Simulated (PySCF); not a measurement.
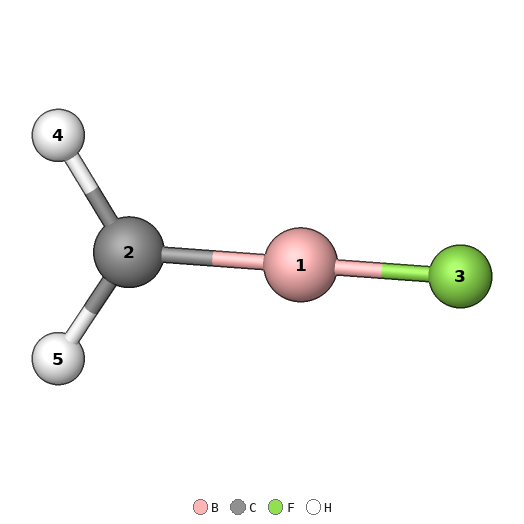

Numbered structure. The geometry was computed by an optimisation with PBE0-D4/def2-TZVP. No frequency run is at hand to confirm it as a minimum.

What are the angles C2–B1–F3, B1–C2–H4, H4–C2–H5?

```tsv
angle	degrees
C2–B1–F3	180.0
B1–C2–H4	121.6
H4–C2–H5	116.8
```

Timing: the PBE0-D4/def2-TZVP relaxation behind this (5 atoms in its input) took 19 s (wall time) on 4 threads of Arm Neoverse V1. The host was shared with other jobs, which can slow a run.
